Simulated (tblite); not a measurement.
C6H8FGaO: geometry relaxation (part 1 of 4)

C6H8FGaO, computed with GFN2-xTB geometry optimisation, gas phase (tblite 0.8.0).

It belongs to a series of runs on one base structure; here: H on C replaced by propynyl.

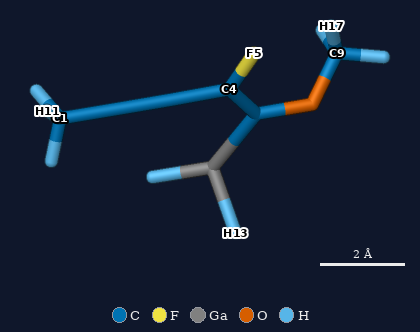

**Figure 1.** The starting structure (stick view, seen at a tilt; atoms are numbered from 1 in the order of the input). Sticks mark near contacts.

## The input
```
{"job": {"kind": "relax", "xc": "GFN2-xTB", "basis": "xTB"}, "charge": 0, "multiplicity": 1}
C      2.141000    -2.733100     1.489900
C      1.313600    -1.515000     1.263900
C      0.645900    -0.532300     1.087900
C     -0.178800     0.641200     0.872900
F     -0.662200     1.284000     1.955600
C     -0.438500     1.034000    -0.346500
Ga     0.373800    -0.058200    -1.899600
O     -1.204000     2.148100    -0.556600
C     -2.530600     2.318400    -0.164300
H      1.492700    -3.643200     1.401400
H      2.622300    -2.715000     2.474100
H      2.861100    -2.808600     0.671200
H      1.416800     0.818500    -2.850400
H      0.849700    -1.477200    -2.206900
H     -2.920900     3.324800    -0.470600
H     -3.257100     1.565400    -0.502800
H     -2.531800     2.360100     0.964100
```

The first line tells a small driver script what to run in tblite; the rest is the geometry in Å.

Run as:
```bash
OMP_NUM_THREADS=1 python <driver script> task.json out
```

## The program's output
```
step      E/eV     max force
  0    -728.40741    2.781
  1    -728.58745    4.256
  2    -728.72404    2.251
  3    -728.82178    0.699
  4    -728.87449    0.521
  5    -728.92605    0.580
  6    -728.95840    0.475
  7    -729.00058    0.455
  8    -729.02601    0.388
  9    -729.04946    0.323
 10    -729.06657    0.343
 11    -729.07992    0.393
 12    -729.09059    0.316
 13    -729.10002    0.215
 14    -729.10954    0.239
 15    -729.11878    0.313
 16    -729.12769    0.321
 17    -729.13647    0.252
 18    -729.14347    0.179
 19    -729.14823    0.186
 20    -729.15263    0.187
 21    -729.15750    0.174
 22    -729.16287    0.174
 23    -729.16767    0.134
 24    -729.17186    0.150
 25    -729.17677    0.169
 26    -729.18368    0.191
 27    -729.19164    0.194
 28    -729.19813    0.185
 29    -729.20276    0.182
 30    -729.20716    0.197
 31    -729.21272    0.235
 32    -729.21944    0.262
 33    -729.22632    0.260
 34    -729.23215    0.282
 35    -729.23973    0.282
 36    -729.24881    0.289
 37    -729.25830    0.236
 38    -729.26461    0.240
 39    -729.27323    0.321
 40    -729.28404    0.328
 41    -729.29423    0.257
 42    -729.30190    0.221
 43    -729.30883    0.238
 44    -729.31801    0.282
 45    -729.32725    0.242
 46    -729.33510    0.212
 47    -729.33967    0.150
 48    -729.34336    0.146
 49    -729.34752    0.185
 50    -729.35339    0.189
 51    -729.35874    0.174
 52    -729.36267    0.181
 53    -729.36566    0.132
 54    -729.36866    0.203
 55    -729.37205    0.182
 56    -729.37541    0.102
 57    -729.37661    0.057
 58    -729.37716    0.061
 59    -729.37779    0.059
 60    -729.37882    0.080
 61    -729.37998    0.071
 62    -729.38102    0.069
 63    -729.38205    0.073
 64    -729.38338    0.083
 65    -729.38534    0.101
 66    -729.38789    0.116
 67    -729.39033    0.113
 68    -729.39215    0.091
 69    -729.39354    0.076
 70    -729.39490    0.080
 71    -729.39643    0.080
 72    -729.39797    0.094
 73    -729.39931    0.094
 74    -729.40043    0.079
 75    -729.40138    0.070
 76    -729.40229    0.084
 77    -729.40334    0.096
 78    -729.40442    0.115
 79    -729.40555    0.089
 80    -729.40676    0.068
 81    -729.40788    0.073
 82    -729.40902    0.125
 83    -729.41030    0.137
 84    -729.41168    0.082
 85    -729.41280    0.071
 86    -729.41358    0.079
 87    -729.41436    0.099
 88    -729.41529    0.104
 89    -729.41626    0.069
 90    -729.41695    0.047
 91    -729.41737    0.054
 92    -729.41777    0.059
 93    -729.41840    0.059
 94    -729.41922    0.052
 95    -729.41999    0.055
 96    -729.42038    0.034
 97    -729.42063    0.036
 98    -729.42085    0.037
 99    -729.42109    0.034
100    -729.42138    0.047
101    -729.42178    0.057
102    -729.42236    0.070
103    -729.42314    0.071
104    -729.42398    0.062
105    -729.42466    0.064
106    -729.42511    0.051
107    -729.42539    0.036
108    -729.42552    0.017
109    -729.42558    0.018
110    -729.42562    0.018
111    -729.42565    0.013
112    -729.42567    0.010
```

## Trajectory as extended XYZ (Å, eV, eV/Å), 48 of the 113 frames kept, from step=0 to step=112
```
17
Properties=species:S:1:pos:R:3:forces:R:3 step=0 energy=-728.40741
C     2.1410   -2.7331    1.4899   -1.2160   0.2700  -0.5310
C     1.3136   -1.5150    1.2639    1.0790  -1.6050   0.4640
C     0.6459   -0.5323    1.0879   -0.7840   1.1730  -0.1160
C    -0.1788    0.6412    0.8729    1.1660  -1.9170   1.6430
F    -0.6622    1.2840    1.9556    0.0780  -0.0890   0.3440
C    -0.4385    1.0340   -0.3465   -1.2220   0.3370  -1.3590
Ga    0.3738   -0.0582   -1.8996    0.8320   1.2070   0.0910
O    -1.2040    2.1481   -0.5566    0.3870   0.8880  -1.9800
C    -2.5306    2.3184   -0.1643   -0.6840   0.6470   1.9650
H     1.4927   -3.6432    1.4014    0.3820   0.7730   0.2600
H     2.6223   -2.7150    2.4741   -0.1320   0.0910  -0.3910
H     2.8611   -2.8086    0.6712    0.1080   0.1450   0.2920
H     1.4168    0.8185   -2.8504   -0.4940   0.0470   0.1200
H     0.8497   -1.4772   -2.2069   -0.2570  -0.8210   0.1360
H    -2.9209    3.3248   -0.4706    0.7410  -0.8120  -0.1680
H    -3.2571    1.5654   -0.5028    0.4320  -0.1000  -0.0830
H    -2.5318    2.3601    0.9641   -0.4160  -0.2330  -0.6860
17
Properties=species:S:1:pos:R:3:forces:R:3 step=2 energy=-728.72404
C     2.1117   -2.7283    1.4759    0.2720   0.4530   0.0160
C     1.3167   -1.5209    1.2708    1.1660  -1.8790   0.4190
C     0.6542   -0.5441    1.0933   -1.0640   1.4640  -0.1890
C    -0.1564    0.6001    0.8988   -0.5980   0.6010  -1.4340
F    -0.6590    1.2801    1.9677    0.2870  -0.3990   0.1290
C    -0.4714    1.0371   -0.3676    0.0160  -0.4680   1.3080
Ga    0.4026   -0.0198   -1.8964    0.6780   0.5260   0.1020
O    -1.1983    2.1749   -0.6175   -0.5960  -0.1200  -0.4470
C    -2.5470    2.3356   -0.1129    0.4910  -0.2610  -0.9690
H     1.5023   -3.6214    1.4095   -0.2810  -0.0510   0.0830
H     2.6168   -2.7121    2.4593   -0.2630   0.1040  -0.4710
H     2.8640   -2.8039    0.6812   -0.0530   0.1390   0.2040
H     1.4004    0.8206   -2.8468   -0.2960   0.1670  -0.0200
H     0.8400   -1.5029   -2.2017   -0.3670  -0.2760   0.2240
H    -2.8979    3.3009   -0.4759    0.2060   0.0230  -0.0960
H    -3.2412    1.5635   -0.5040    0.4860   0.1180   0.1840
H    -2.5446    2.3525    0.9496   -0.0840  -0.1420   0.9570
17
Properties=species:S:1:pos:R:3:forces:R:3 step=5 energy=-728.92605
C     2.1141   -2.7203    1.4689   -0.1580  -0.0460  -0.0450
C     1.3176   -1.5331    1.2807   -0.3340   0.4560  -0.1320
C     0.6458   -0.5411    1.0922    0.0220  -0.1590  -0.1900
C    -0.1758    0.6030    0.8755   -0.0720  -0.0410   0.0790
F    -0.6360    1.2468    1.9831    0.0200  -0.1420   0.2230
C    -0.5015    1.0312   -0.3555    0.1830  -0.1590  -0.3220
Ga    0.4662    0.0311   -1.8782    0.1830  -0.1660   0.3550
O    -1.2270    2.1601   -0.6759    0.1060  -0.3680  -0.0480
C    -2.5184    2.3315   -0.1219   -0.1160   0.0890   0.2380
H     1.4891   -3.6105    1.4194   -0.1060  -0.0050  -0.0170
H     2.6031   -2.7021    2.4325    0.1270   0.0770   0.2770
H     2.8684   -2.7915    0.6936    0.1210   0.0550  -0.1580
H     1.3728    0.8409   -2.8517    0.0140   0.3440  -0.2500
H     0.8026   -1.5294   -2.1785   -0.3310   0.2030   0.2500
H    -2.8724    3.2951   -0.4868    0.0840   0.0560   0.0140
H    -3.2032    1.5627   -0.4948    0.0230  -0.1410   0.0390
H    -2.5524    2.3374    0.9808    0.2330  -0.0540  -0.3140
17
Properties=species:S:1:pos:R:3:forces:R:3 step=7 energy=-729.00058
C     2.1068   -2.7154    1.4627   -0.0860   0.1390   0.0710
C     1.3030   -1.5222    1.2796    0.0550  -0.0680  -0.1140
C     0.6318   -0.5372    1.0732    0.0230  -0.1120  -0.2450
C    -0.1938    0.6004    0.8701    0.0190  -0.0350  -0.0400
F    -0.6186    1.2113    2.0088   -0.2090   0.0270   0.0940
C    -0.5093    1.0172   -0.3723    0.2990  -0.2130   0.2160
Ga    0.5260    0.0529   -1.8390    0.0660  -0.3140   0.1020
O    -1.2404    2.1204   -0.7193    0.1440   0.0110  -0.0230
C    -2.5039    2.3316   -0.1170   -0.1930  -0.0570  -0.0490
H     1.4713   -3.6031    1.4244    0.0580   0.0850  -0.0710
H     2.6011   -2.6888    2.4318   -0.0040   0.0490   0.0860
H     2.8779   -2.7782    0.6918   -0.1550   0.0180  -0.0120
H     1.3537    0.8821   -2.8745    0.0070   0.2100  -0.1470
H     0.7501   -1.5308   -2.1419   -0.1970   0.3270   0.2180
H    -2.8486    3.2968   -0.4931    0.0520  -0.0420   0.1110
H    -3.1761    1.5518   -0.4843   -0.2520  -0.0710   0.0560
H    -2.5381    2.3231    0.9823    0.3750   0.0470  -0.2530
17
Properties=species:S:1:pos:R:3:forces:R:3 step=10 energy=-729.06657
C     2.0989   -2.7016    1.4666    0.0910  -0.0340   0.0280
C     1.2961   -1.5185    1.2656    0.1220  -0.1240  -0.0030
C     0.6217   -0.5445    1.0312    0.0390  -0.0160   0.0270
C    -0.2055    0.5937    0.8759    0.0550  -0.0370   0.0960
F    -0.6283    1.1802    2.0339   -0.2000  -0.0710  -0.1140
C    -0.4909    0.9975   -0.3719   -0.0450   0.2110   0.0950
Ga    0.5846    0.0436   -1.8005    0.0070   0.3060  -0.1550
O    -1.2391    2.0802   -0.7531   -0.0260   0.0350  -0.0850
C    -2.4985    2.3185   -0.1291    0.1840  -0.1480  -0.1690
H     1.4629   -3.5882    1.4206    0.0760   0.0350  -0.0070
H     2.5967   -2.6711    2.4393   -0.1010   0.0480  -0.0740
H     2.8663   -2.7652    0.6899   -0.1160  -0.0140   0.0520
H     1.3353    0.9360   -2.9046   -0.1300  -0.1120   0.1540
H     0.6842   -1.4972   -2.0859   -0.0130  -0.0640   0.0760
H    -2.8256    3.2956   -0.4869    0.0040  -0.1100   0.0110
H    -3.1854    1.5364   -0.4687   -0.1980   0.0740   0.0450
H    -2.4804    2.3168    0.9612    0.2500   0.0200   0.0230
17
Properties=species:S:1:pos:R:3:forces:R:3 step=12 energy=-729.09059
C     2.0997   -2.6984    1.4700    0.0160  -0.0880  -0.0400
C     1.3007   -1.5231    1.2587   -0.0570   0.1200   0.0100
C     0.6240   -0.5524    1.0173    0.0160   0.0720   0.1480
C    -0.2050    0.5881    0.8828   -0.0330   0.0390  -0.0360
F    -0.6499    1.1653    2.0362   -0.1460  -0.1420  -0.0300
C    -0.4825    1.0023   -0.3627    0.0900   0.1140  -0.1440
Ga    0.6038    0.0586   -1.7972   -0.1480   0.2790  -0.0130
O    -1.2376    2.0702   -0.7718   -0.0360  -0.1050  -0.0730
C    -2.4883    2.3046   -0.1419    0.0580   0.0230   0.0770
H     1.4667   -3.5801    1.4181   -0.0330  -0.1340   0.0340
H     2.5890   -2.6612    2.4394    0.0180   0.0300   0.0850
H     2.8537   -2.7621    0.6917    0.1430  -0.0470  -0.0880
H     1.3201    0.9482   -2.9055   -0.0630  -0.0820   0.0790
H     0.6594   -1.4862   -2.0591    0.0340  -0.0730   0.0330
H    -2.8169    3.2858   -0.4828   -0.0220  -0.0520  -0.0620
H    -3.2060    1.5359   -0.4597    0.0160   0.0910   0.0500
H    -2.4379    2.3165    0.9498    0.1470  -0.0450  -0.0320
17
Properties=species:S:1:pos:R:3:forces:R:3 step=14 energy=-729.10954
C     2.1017   -2.7004    1.4699   -0.0510   0.0010  -0.0540
C     1.3033   -1.5227    1.2546   -0.0590   0.0750   0.0120
C     0.6260   -0.5515    1.0170    0.0240   0.1030   0.1440
C    -0.2074    0.5867    0.8835   -0.0610   0.0460  -0.1080
F    -0.6790    1.1424    2.0358   -0.1520  -0.1250   0.0290
C    -0.4689    1.0136   -0.3620    0.1520  -0.0230  -0.0740
Ga    0.6089    0.0896   -1.7961   -0.1940  -0.1310   0.0490
O    -1.2401    2.0559   -0.7949   -0.0450  -0.0920  -0.1280
C    -2.4760    2.2948   -0.1482   -0.0840   0.1280   0.1410
H     1.4679   -3.5827    1.4190   -0.0130  -0.1020   0.0460
H     2.5831   -2.6511    2.4435    0.0460  -0.0170   0.0370
H     2.8530   -2.7632    0.6883    0.1510  -0.0580  -0.0330
H     1.3029    0.9525   -2.9009    0.0460   0.0420  -0.0920
H     0.6417   -1.4813   -2.0343    0.0500   0.1310   0.0320
H    -2.8109    3.2741   -0.4842   -0.0120   0.0460  -0.0630
H    -3.2205    1.5424   -0.4480    0.1450   0.0300   0.0700
H    -2.3926    2.3129    0.9403    0.0560  -0.0520  -0.0080
17
Properties=species:S:1:pos:R:3:forces:R:3 step=17 energy=-729.13647
C     2.1017   -2.7029    1.4648    0.0060   0.0610   0.0190
C     1.3019   -1.5173    1.2498    0.0330  -0.1070  -0.0160
C     0.6329   -0.5345    1.0352    0.0780   0.0390   0.0180
C    -0.2180    0.5893    0.8784   -0.0150  -0.0540   0.0890
F    -0.7447    1.0923    2.0347   -0.1660  -0.0450  -0.0400
C    -0.4363    1.0338   -0.3680   -0.1260   0.0280   0.1260
Ga    0.5924    0.1112   -1.7949    0.0560  -0.1920  -0.1540
O    -1.2524    2.0210   -0.8419   -0.0670  -0.0190  -0.0450
C    -2.4622    2.2950   -0.1476    0.0630   0.0310  -0.0830
H     1.4709   -3.5960    1.4259    0.0840   0.1220   0.0120
H     2.5786   -2.6405    2.4478   -0.0130  -0.0590  -0.1620
H     2.8666   -2.7726    0.6847   -0.0890  -0.0110   0.1620
H     1.2850    0.9635   -2.9074    0.0270   0.0240  -0.1070
H     0.6247   -1.4548   -1.9954    0.0450   0.0720  -0.0080
H    -2.8044    3.2675   -0.4931    0.0500   0.1110   0.0370
H    -3.2233    1.5538   -0.4200    0.0790  -0.0740   0.0940
H    -2.3205    2.3032    0.9304   -0.0470   0.0730   0.0590
17
Properties=species:S:1:pos:R:3:forces:R:3 step=19 energy=-729.14823
C     2.1010   -2.7009    1.4630    0.0190   0.0150   0.0310
C     1.3009   -1.5180    1.2467   -0.0120  -0.0020  -0.0330
C     0.6426   -0.5243    1.0472    0.0430   0.0220  -0.0300
C    -0.2242    0.5878    0.8804   -0.0340  -0.0450   0.0770
F    -0.7855    1.0679    2.0317   -0.1290  -0.0400  -0.0290
C    -0.4281    1.0428   -0.3650   -0.0820  -0.0640   0.0050
Ga    0.5838    0.1065   -1.8043    0.0880   0.1360  -0.0910
O    -1.2615    2.0045   -0.8635    0.0160  -0.0360   0.0880
C    -2.4549    2.3000   -0.1488    0.0540  -0.0210  -0.0540
H     1.4774   -3.5959    1.4301   -0.0020   0.0640  -0.0150
H     2.5779   -2.6408    2.4413    0.0360  -0.0190  -0.0070
H     2.8698   -2.7786    0.6923   -0.0420   0.0190   0.0430
H     1.2811    0.9685   -2.9183   -0.0210  -0.0340  -0.0610
H     0.6238   -1.4389   -1.9816    0.0430  -0.1400  -0.0480
H    -2.7993    3.2730   -0.4950    0.0690   0.0500   0.0640
H    -3.2172    1.5542   -0.4016    0.0050  -0.0410   0.0810
H    -2.2946    2.3043    0.9287   -0.0510   0.1370  -0.0230
17
Properties=species:S:1:pos:R:3:forces:R:3 step=21 energy=-729.15750
C     2.1009   -2.6971    1.4639   -0.0010  -0.0100   0.0160
C     1.2993   -1.5191    1.2421   -0.0300   0.0960  -0.0020
C     0.6526   -0.5158    1.0529   -0.0280   0.0120  -0.0060
C    -0.2320    0.5829    0.8857   -0.0580  -0.0090  -0.0510
F    -0.8240    1.0468    2.0286   -0.0740  -0.0650  -0.0070
C    -0.4288    1.0414   -0.3608    0.0540  -0.1520  -0.0610
Ga    0.5867    0.1125   -1.8166    0.0140   0.1400   0.0530
O    -1.2665    1.9905   -0.8741    0.0830  -0.0290   0.1030
C    -2.4468    2.3027   -0.1521   -0.0510   0.0000   0.0860
H     1.4812   -3.5901    1.4321   -0.0960  -0.0480  -0.0190
H     2.5804   -2.6422    2.4359    0.0680   0.0330   0.1570
H     2.8691   -2.7807    0.7011    0.0720   0.0270  -0.1190
H     1.2765    0.9711   -2.9327   -0.0130  -0.0180  -0.0840
H     0.6255   -1.4382   -1.9751    0.0490  -0.1090  -0.0600
H    -2.7888    3.2806   -0.4915    0.0540  -0.0340   0.0070
H    -3.2111    1.5509   -0.3819   -0.0350   0.0340   0.0400
H    -2.2812    2.3160    0.9258   -0.0090   0.1320  -0.0520
17
Properties=species:S:1:pos:R:3:forces:R:3 step=24 energy=-729.17186
C     2.1035   -2.6921    1.4678    0.0320  -0.0010  -0.0050
C     1.2981   -1.5137    1.2368    0.0930  -0.0090   0.0970
C     0.6636   -0.4998    1.0641   -0.0870  -0.0920   0.0620
C    -0.2519    0.5715    0.8903   -0.0130  -0.0760  -0.0500
F    -0.9008    0.9993    2.0184    0.0240  -0.0810  -0.0560
C    -0.4240    1.0261   -0.3594   -0.0080   0.0060   0.0000
Ga    0.5925    0.1328   -1.8321    0.0280  -0.1250   0.0570
O    -1.2674    1.9634   -0.8811   -0.0160   0.0470   0.0070
C    -2.4360    2.3059   -0.1500    0.0090   0.0140   0.0690
H     1.4775   -3.5846    1.4335   -0.0150   0.0380   0.0070
H     2.5894   -2.6394    2.4428   -0.0490   0.0450  -0.0020
H     2.8741   -2.7808    0.7027   -0.0160   0.0400  -0.0380
H     1.2664    0.9738   -2.9686   -0.0220   0.0100  -0.0760
H     0.6351   -1.4429   -1.9704    0.0480   0.1040  -0.0510
H    -2.7655    3.2878   -0.4882   -0.0010  -0.0740  -0.1300
H    -3.2080    1.5525   -0.3428   -0.0540   0.0960   0.0020
H    -2.2536    2.3523    0.9196    0.0460   0.0590   0.1090
```

Cost: the GFN2-xTB geometry optimisation behind this (17 atoms in its input) needed 2.6 s of wall time on one thread of Intel Xeon at 2.5 GHz, with a peak memory of 0.18 GiB. The host was shared with other jobs, which can slow a run.
